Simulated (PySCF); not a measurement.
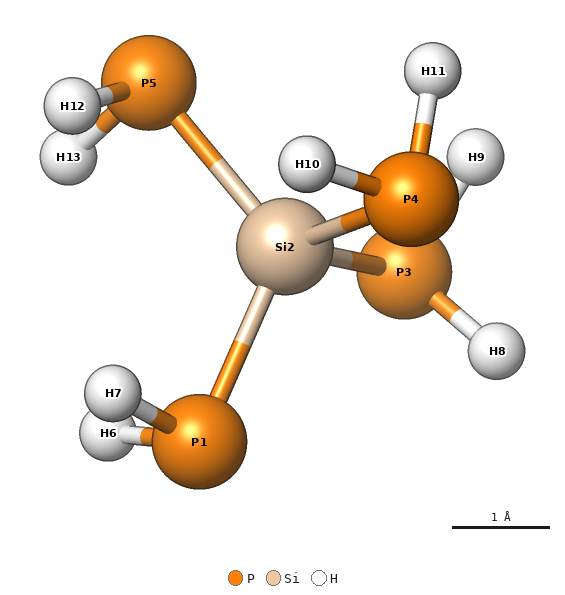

**Figure 1.** The structure (ball-and-stick view, seen at a tilt; atoms are numbered from 1 in the order of the input). Bond lengths as drawn: H–P 1.42 Å and P–Si 2.26 Å.

## Run report: SiP4H8, NMR shielding calculation

SiP4H8, computed with GIAO WP04/pcSseg-2 NMR shielding, non-relativistic, IEF-PCM chloroform (PySCF 2.14.0).

The geometry comes from this level: PBE0-D3(BJ)/def2-TZVP. Figures and captions count atoms from 1; the log counts them from 0 in places.

**Input file**
```
{"job": {"kind": "nmr", "xc": "WP04", "basis": "pcSseg-2", "pop": false, "solvent": "chloroform"}, "charge": 0, "multiplicity": 1}
P     -0.755941    -0.803222     2.003690
Si     0.173414    -0.056707     0.084409
P      2.096647    -1.217100    -0.155877
P      0.600928     2.135581     0.414035
P     -0.970450    -0.369824    -1.837592
H     -1.176115    -2.031389     1.427616
H     -1.999927    -0.161638     1.756779
H      2.716175    -0.595514     0.961272
H      2.642241    -0.299415    -1.093014
H     -0.749865     2.541065     0.225881
H      0.945968     2.357003    -0.945962
H     -2.171134     0.185420    -1.320455
H     -1.344402    -1.705557    -1.529799
```

The first line tells a small driver script what to run in PySCF; the rest is the geometry in Å.

Command:
```bash
OMP_NUM_THREADS=1 python <driver script> task.json out
```

**Log**
```
coarse grid: 13080 points
cycle   1  E = -1677.4705930427  dE = -2.547e-02  |g| = 4.107e-01  |ddm| = 2.673e+00
cycle   2  E = -1677.4803003648  dE = -9.707e-03  |g| = 3.619e-01  |ddm| = 8.396e-01
cycle   3  E = -1677.5066620718  dE = -2.636e-02  |g| = 5.252e-02  |ddm| = 3.800e-01
cycle   4  E = -1677.5071453552  dE = -4.833e-04  |g| = 2.397e-02  |ddm| = 7.505e-02
cycle   5  E = -1677.5073221788  dE = -1.768e-04  |g| = 5.983e-03  |ddm| = 3.494e-02
cycle   6  E = -1677.5073337619  dE = -1.158e-05  |g| = 7.414e-04  |ddm| = 6.874e-03
cycle   7  E = -1677.5073338916  dE = -1.297e-07  |g| = 2.337e-04  |ddm| = 9.818e-04
final grid: 102608 points
cycle   8  E = -1677.5261751047  dE = -5.326e-05  |g| = 2.463e-03  |ddm| = 3.234e-02
cycle   9  E = -1677.5261747823  dE =  3.224e-07  |g| = 2.091e-03  |ddm| = 3.773e-03
cycle  10  E = -1677.5261757418  dE = -9.595e-07  |g| = 7.463e-04  |ddm| = 2.920e-03
cycle  11  E = -1677.5261759153  dE = -1.735e-07  |g| = 1.279e-04  |ddm| = 9.516e-04
cycle  12  E = -1677.5261759200  dE = -4.736e-09  |g| = 3.574e-05  |ddm| = 1.735e-04
cycle  13  E = -1677.5261759203  dE = -2.856e-10  |g| = 6.261e-06  |ddm| = 4.084e-05
```

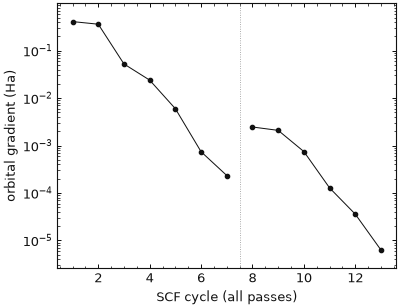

**Figure 2.** Convergence of the self-consistent field: orbital gradient against the SCF cycle. The dotted line marks the change from a coarse to the final integration grid. The first 7 cycles use a coarse grid, the final grid takes over at cycle 8, and the field converges after 13 cycles in all.

```
converged SCF energy = -1677.5261759203

GIAO shielding tensors (ppm)
atom      isotropic    diamagn.    paramagn.     s11        s22        s33       span
  0 P      479.898     970.967    -491.069    438.004    490.757    510.932     72.927
  1 Si     306.330     885.828    -579.498    266.976    300.832    351.181     84.205
  2 P      509.663     970.520    -460.858    453.972    515.132    559.884    105.912
  3 P      494.970     971.173    -476.203    442.064    517.154    525.693     83.628
  4 P      467.616     971.654    -504.038    421.709    472.394    508.744     87.035
  5 H       29.846      31.926      -2.080     25.695     28.043     35.800     10.105
  6 H       29.825      32.340      -2.515     25.727     28.199     35.549      9.822
  7 H       29.986      30.859      -0.873     25.611     28.024     36.321     10.710
  8 H       30.055      31.363      -1.308     25.645     28.314     36.205     10.561
  9 H       29.821      32.286      -2.465     25.217     28.135     36.112     10.895
 10 H       29.939      32.009      -2.071     25.811     28.175     35.830     10.018
 11 H       29.741      32.829      -3.088     25.939     28.127     35.157      9.218
 12 H       29.569      32.146      -2.577     25.223     27.788     35.696     10.473
```

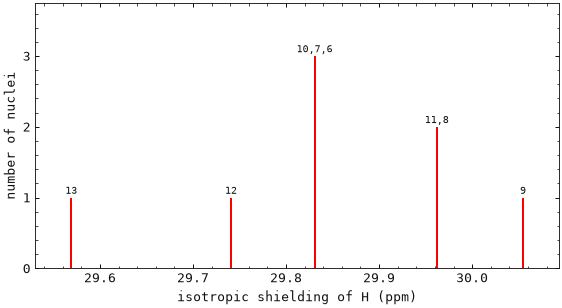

**Figure 3.** Isotropic shieldings of the hydrogen nuclei in this fixed geometry, labelled by atom number; shielding grows to the right, so chemical shift grows to the left. The least shielded is H13 (29.6 ppm), the most shielded H9 (30.1 ppm).

**Results in brief**

| quantity | value |
| --- | --- |
| outcome | converged |
| total energy | −1677.526176 hartree |
| HOMO | −8.08 eV |
| LUMO | −2.33 eV |
| dipole moment | 1.26 D |
| isotropic shielding, P | 467.6 to 509.7 ppm |
| isotropic shielding, Si | 306.3 ppm |
| isotropic shielding, H | 29.6 to 30.1 ppm |
| hardware | 1 CPU thread, shared host |
| wall time | 1.7 min |
| peak memory | 1.5 GiB |

Hardware: one thread of Arm Neoverse N1. The machine was shared with other jobs.
